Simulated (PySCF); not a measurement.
# C₂H₃F₂Ga: NMR shifts at several levels of theory, part 2 of 2

PySCF 2.14.0. Atoms count from 0. Earlier steps stand in the parts before.

### Step 6. NMR shieldings: PBE0/cc-pVDZ

What the job is given:

```
{"job": {"kind": "nmr", "xc": "PBE0", "basis": "cc-pVDZ", "pop": true}, "charge": 0, "multiplicity": 1}
F      1.199303     1.633071    -0.413083
C      1.407879     0.344136    -0.153945
C      0.414834    -0.512850     0.077375
Ga    -1.452382    -0.008763     0.066032
F     -2.504428    -1.356812     0.487757
H      2.478909     0.108767    -0.158950
H      0.708681    -1.546417     0.282507
H     -2.197569     1.319703    -0.240124
```

Method: GIAO PBE0/cc-pVDZ NMR shielding, non-relativistic, gas phase.

Output:

```text
coarse grid: 35792 points
cycle   1  E = -2201.8835183660  dE = -1.479e-02  |g| = 8.046e-01  |ddm| = 5.285e+00
cycle   2  E = -2201.5750271450  dE =  3.085e-01  |g| = 1.540e+00  |ddm| = 3.595e+00
cycle   3  E = -2202.0001589206  dE = -4.251e-01  |g| = 1.785e-01  |ddm| = 2.353e+00
cycle   4  E = -2202.0059278062  dE = -5.769e-03  |g| = 6.344e-02  |ddm| = 3.657e-01
cycle   5  E = -2202.0065853237  dE = -6.575e-04  |g| = 2.059e-02  |ddm| = 9.928e-02
cycle   6  E = -2202.0066960996  dE = -1.108e-04  |g| = 5.757e-03  |ddm| = 4.485e-02
cycle   7  E = -2202.0067026303  dE = -6.531e-06  |g| = 2.010e-03  |ddm| = 9.422e-03
final grid: 75032 points
cycle   8  E = -2202.0066656357  dE =  1.329e-06  |g| = 3.270e-03  |ddm| = 7.546e-03
cycle   9  E = -2202.0066614082  dE =  4.227e-06  |g| = 5.516e-03  |ddm| = 1.190e-02
cycle  10  E = -2202.0066678288  dE = -6.421e-06  |g| = 2.713e-04  |ddm| = 7.478e-03
cycle  11  E = -2202.0066678475  dE = -1.867e-08  |g| = 3.736e-05  |ddm| = 5.049e-04
cycle  12  E = -2202.0066678478  dE = -2.824e-10  |g| = 6.294e-06  |ddm| = 7.670e-05
converged SCF energy = -2202.0066678478

GIAO shielding tensors (ppm)
atom      isotropic    diamagn.    paramagn.     s11        s22        s33       span
  0 F      267.107     471.972    -204.864    133.447    291.492    376.383    242.937
  1 C       31.833     249.134    -217.301    -83.000     81.223     97.275    180.276
  2 C       91.454     252.249    -160.795    -11.269    115.116    170.515    181.783
  3 Ga    1597.632    2640.106   -1042.475   1459.018   1504.560   1829.316    370.298
  4 F      288.666     468.196    -179.530    109.264    314.434    442.299    333.035
  5 H       24.024      28.244      -4.220     21.239     23.298     27.535      6.296
  6 H       26.390      30.214      -3.824     24.869     25.308     28.994      4.124
  7 H       25.351      28.028      -2.677     19.086     19.928     37.038     17.952
```

Wall time 8.2 s (1 thread of Arm Neoverse V1, shared host); peak memory 0.52 GiB.

This run: δ C1 164.9, C2 105.3, F0 -66.2, F4 -87.7, H5 7.27, H7 5.94 ppm.

### Step 7. Nuclear shieldings: PBE0/cc-pVTZ

Same as in step 6 but for these lines:

```diff
@@ -1,2 +1,2 @@
-{"job": {"kind": "nmr", "xc": "PBE0", "basis": "cc-pVDZ", "pop": true}, "charge": 0, "multiplicity": 1}
+{"job": {"kind": "nmr", "xc": "PBE0", "basis": "cc-pVTZ", "pop": true}, "charge": 0, "multiplicity": 1}
 F      1.199303     1.633071    -0.413083
```

Method: GIAO PBE0/cc-pVTZ NMR shielding, non-relativistic, gas phase.

Output:

```text
coarse grid: 35792 points
cycle   1  E = -2202.0366486067  dE = -3.910e-02  |g| = 9.011e-01  |ddm| = 7.635e+00
cycle   2  E = -2201.7302717536  dE =  3.064e-01  |g| = 1.651e+00  |ddm| = 8.738e+00
cycle   3  E = -2202.1617001834  dE = -4.314e-01  |g| = 2.199e-01  |ddm| = 5.892e+00
cycle   4  E = -2202.1692786950  dE = -7.579e-03  |g| = 5.545e-02  |ddm| = 7.326e-01
cycle   5  E = -2202.1696513327  dE = -3.726e-04  |g| = 2.118e-02  |ddm| = 1.061e-01
cycle   6  E = -2202.1697451228  dE = -9.379e-05  |g| = 6.640e-03  |ddm| = 6.851e-02
cycle   7  E = -2202.1697536921  dE = -8.569e-06  |g| = 2.081e-03  |ddm| = 1.688e-02
final grid: 75032 points
cycle   8  E = -2202.1698231955  dE =  1.291e-06  |g| = 3.509e-03  |ddm| = 9.507e-03
cycle   9  E = -2202.1698186116  dE =  4.584e-06  |g| = 6.038e-03  |ddm| = 1.491e-02
cycle  10  E = -2202.1698253666  dE = -6.755e-06  |g| = 2.524e-04  |ddm| = 9.231e-03
cycle  11  E = -2202.1698253807  dE = -1.408e-08  |g| = 2.565e-05  |ddm| = 6.509e-04
cycle  12  E = -2202.1698253808  dE = -1.123e-10  |g| = 9.503e-06  |ddm| = 8.538e-05
converged SCF energy = -2202.1698253808

GIAO shielding tensors (ppm)
atom      isotropic    diamagn.    paramagn.     s11        s22        s33       span
  0 F      258.143     470.920    -212.777    123.460    281.344    369.625    246.166
  1 C       12.912     245.760    -232.848   -108.791     69.333     78.195    186.986
  2 C       79.394     248.292    -168.897    -30.952    107.225    161.910    192.863
  3 Ga    1489.112    2639.764   -1150.652   1329.020   1363.789   1774.528    445.507
  4 F      299.733     466.090    -166.357    132.957    327.175    439.066    306.109
  5 H       23.764      27.892      -4.128     20.972     22.907     27.412      6.441
  6 H       26.108      29.029      -2.921     24.691     24.903     28.730      4.039
  7 H       25.470      27.436      -1.965     19.277     20.362     36.772     17.496
```

Wall time 21 s (1 thread of Arm Neoverse V1, shared host); peak memory 0.98 GiB.

This run: δ C1 174.4, C2 107.9, F0 -75.5, F4 -117.1, H5 7.53, H7 5.82 ppm.

### Step 8. NMR shieldings: PBE0/aug-cc-pVDZ

Same as in step 7 but for these lines:

```diff
@@ -1,2 +1,2 @@
-{"job": {"kind": "nmr", "xc": "PBE0", "basis": "cc-pVTZ", "pop": true}, "charge": 0, "multiplicity": 1}
+{"job": {"kind": "nmr", "xc": "PBE0", "basis": "aug-cc-pVDZ", "pop": true}, "charge": 0, "multiplicity": 1}
 F      1.199303     1.633071    -0.413083
```

With the program's defaults for keys left out, this is: GIAO PBE0/aug-cc-pVDZ NMR shielding, non-relativistic, gas phase.

Output:

```text
coarse grid: 35792 points
cycle   1  E = -2201.9260361291  dE = -3.603e-02  |g| = 7.473e-01  |ddm| = 7.085e+00
cycle   2  E = -2201.6787781417  dE =  2.473e-01  |g| = 1.404e+00  |ddm| = 3.852e+00
cycle   3  E = -2202.0290740668  dE = -3.503e-01  |g| = 1.571e-01  |ddm| = 2.255e+00
cycle   4  E = -2202.0335280735  dE = -4.454e-03  |g| = 5.356e-02  |ddm| = 4.056e-01
cycle   5  E = -2202.0339963710  dE = -4.683e-04  |g| = 1.826e-02  |ddm| = 1.233e-01
cycle   6  E = -2202.0340775424  dE = -8.117e-05  |g| = 5.194e-03  |ddm| = 5.111e-02
cycle   7  E = -2202.0340830912  dE = -5.549e-06  |g| = 1.667e-03  |ddm| = 9.404e-03
final grid: 75032 points
cycle   8  E = -2202.0340444453  dE =  9.969e-07  |g| = 2.795e-03  |ddm| = 7.991e-03
cycle   9  E = -2202.0340409829  dE =  3.462e-06  |g| = 4.880e-03  |ddm| = 1.156e-02
cycle  10  E = -2202.0340460631  dE = -5.080e-06  |g| = 1.892e-04  |ddm| = 7.427e-03
cycle  11  E = -2202.0340460713  dE = -8.182e-09  |g| = 3.628e-05  |ddm| = 4.872e-04
cycle  12  E = -2202.0340460716  dE = -2.710e-10  |g| = 4.521e-06  |ddm| = 9.757e-05
converged SCF energy = -2202.0340460716

GIAO shielding tensors (ppm)
atom      isotropic    diamagn.    paramagn.     s11        s22        s33       span
  0 F      272.096     467.381    -195.284    155.533    285.603    375.152    219.619
  1 C       30.051     217.803    -187.752    -83.458     81.279     92.332    175.790
  2 C       90.032     222.310    -132.278    -15.210    116.462    168.844    184.054
  3 Ga    1581.853    2640.296   -1058.444   1417.478   1460.542   1867.538    450.059
  4 F      322.047     466.210    -144.163    177.144    336.271    452.726    275.582
  5 H       23.644      29.778      -6.134     20.821     22.815     27.296      6.475
  6 H       26.068      33.641      -7.572     24.641     24.820     28.744      4.103
  7 H       25.285      26.616      -1.331     19.112     20.054     36.690     17.578
```

It took 14 s on 1 thread of Arm Neoverse V1, shared host; peak memory 0.8 GiB.

This run: δ C1 165.1, C2 105.1, F0 -78.0, F4 -127.9, H5 7.75, H7 6.11 ppm.

### Step 9. Shielding tensors: PBE0/pcSseg-0

Same as in step 8 but for these lines:

```diff
@@ -1,2 +1,2 @@
-{"job": {"kind": "nmr", "xc": "PBE0", "basis": "aug-cc-pVDZ", "pop": true}, "charge": 0, "multiplicity": 1}
+{"job": {"kind": "nmr", "xc": "PBE0", "basis": "pcSseg-0", "pop": true}, "charge": 0, "multiplicity": 1}
 F      1.199303     1.633071    -0.413083
```

Method: GIAO PBE0/pcSseg-0 NMR shielding, non-relativistic, gas phase.

Output:

```text
coarse grid: 35792 points
cycle   1  E = -2199.0811493474  dE = -5.353e-01  |g| = 7.299e-01  |ddm| = 2.945e+00
cycle   2  E = -2198.8192364274  dE =  2.619e-01  |g| = 1.413e+00  |ddm| = 2.362e+00
cycle   3  E = -2199.1784041555  dE = -3.592e-01  |g| = 1.568e-01  |ddm| = 1.672e+00
cycle   4  E = -2199.1823379835  dE = -3.934e-03  |g| = 6.052e-02  |ddm| = 2.145e-01
cycle   5  E = -2199.1829122133  dE = -5.742e-04  |g| = 1.685e-02  |ddm| = 5.734e-02
cycle   6  E = -2199.1829847751  dE = -7.256e-05  |g| = 5.655e-03  |ddm| = 2.293e-02
cycle   7  E = -2199.1829908356  dE = -6.061e-06  |g| = 1.789e-03  |ddm| = 6.450e-03
final grid: 75032 points
cycle   8  E = -2199.1830310154  dE =  9.342e-07  |g| = 2.924e-03  |ddm| = 4.793e-03
cycle   9  E = -2199.1830281176  dE =  2.898e-06  |g| = 4.806e-03  |ddm| = 7.666e-03
cycle  10  E = -2199.1830326604  dE = -4.543e-06  |g| = 2.888e-04  |ddm| = 4.884e-03
cycle  11  E = -2199.1830326825  dE = -2.205e-08  |g| = 4.172e-05  |ddm| = 3.093e-04
cycle  12  E = -2199.1830326829  dE = -3.806e-10  |g| = 5.847e-06  |ddm| = 4.469e-05
converged SCF energy = -2199.1830326829

GIAO shielding tensors (ppm)
atom      isotropic    diamagn.    paramagn.     s11        s22        s33       span
  0 F      247.754     476.384    -228.631     85.719    260.382    397.160    311.441
  1 C        9.214     253.081    -243.867   -119.300     63.962     82.980    202.279
  2 C       76.424     263.748    -187.324    -37.284     99.389    167.167    204.450
  3 Ga    1535.389    2628.652   -1093.263   1392.589   1465.995   1747.583    354.993
  4 F      285.693     468.065    -182.373     74.030    285.903    497.144    423.114
  5 H       25.093      27.198      -2.104     22.752     24.680     27.848      5.097
  6 H       27.668      31.149      -3.481     26.554     26.842     29.609      3.055
  7 H       25.957      27.599      -1.642     20.092     20.505     37.273     17.182
```

Run time: 4.6 s. Hardware: 1 thread of Arm Neoverse V1, shared host; peak memory 0.45 GiB.

In short: δ C1 184.3, C2 117.1, F0 -69.4, F4 -107.3, H5 7.74, H7 6.88 ppm.

### Step 10. Run by run: NMR shifts

Shifts (ppm) of some atoms, chosen among heavy atoms and hydrogens apart, with basis size and wall time:

| run | C1 | C2 | H5 | H7 | F0 | F4 | Ga3 | functions | time |
| --- | --- | --- | --- | --- | --- | --- | --- | --- | --- |
| PBE0/6-31G* | 161.7 | 102.2 | 7.20 | 6.73 | -69.6 | -75.5 | 289 | 94 | 7.5 s |
| PBE0/def2-SVP | 164.8 | 104.3 | 7.04 | 5.85 | -57.7 | -77.2 | 289 | 103 | 7.6 s |
| PBE0/def2-TZVP | 175.3 | 109.0 | 7.58 | 5.96 | -77.0 | -129.7 | 326 | 190 | 19 s |
| PBE0/cc-pVDZ | 164.9 | 105.3 | 7.27 | 5.94 | -66.2 | -87.7 | 295 | 98 | 8.2 s |
| PBE0/cc-pVTZ | 174.4 | 107.9 | 7.53 | 5.82 | -75.5 | -117.1 | 313 | 205 | 21 s |
| PBE0/aug-cc-pVDZ | 165.1 | 105.1 | 7.75 | 6.11 | -78.0 | -127.9 | 293 | 155 | 14 s |
| PBE0/pcSseg-0 | 184.3 | 117.1 | 7.74 | 6.88 | -69.4 | -107.3 | 379 | 67 | 4.6 s |

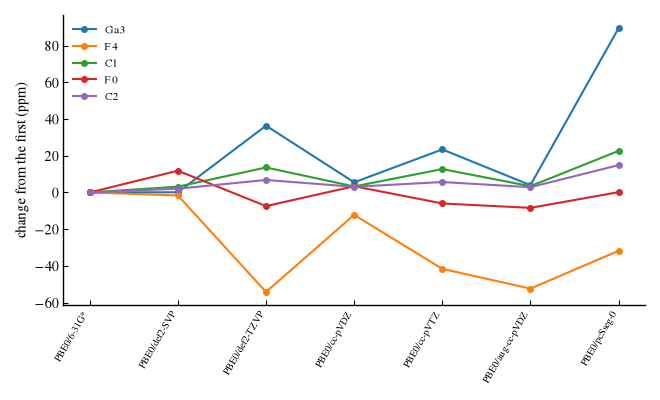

How five of the tabulated atoms move from run to run.

### Step 11. Outcome

What follows sums up all 2 parts.

| quantity | value |
| --- | --- |
| rotational constants (main isotopes) | 11.47, 1.63, 1.43 GHz |
| ¹³C shifts against TMS (PBE0/6-31G*) | 161.7, 102.2 ppm |
| ¹H shifts against TMS (PBE0/6-31G*) | 7.20, 6.73, 4.70 ppm |
| ¹⁹F shifts against CFCl3 (PBE0/6-31G*) | -69.6, -75.5 ppm |
| ⁷¹Ga shifts against GaH4- (PBE0/6-31G*) | 289 ppm |
| range of the shift of Ga3 | 289 to 379 ppm |

In words: Single values in the summary come from the first sound run of each kind (PBE0/6-31G*), which need not be the best level. The start of the PBE0/def2-SVP relaxation was shaken at random by about 0.01 Å, so part of the energy gained, and of the first lengths quoted, undoes that. Over 12 steps the energy fell by 0.228 eV; of the close pairs, C2–Ga3 changed most, 1.974 to 1.934 Å. At PBE0/6-31G*: The largest span, 391 ppm, is at Ga3, where the paramagnetic term is -1051 ppm. Across the 7 runs the shift of Ga3 moves most, between 289 (PBE0/6-31G*) and 379 ppm (PBE0/pcSseg-0). Part of that comes from the computed reference. Spin-orbit coupling is left out, which matters for shieldings and couplings at and beside the heavy atoms.
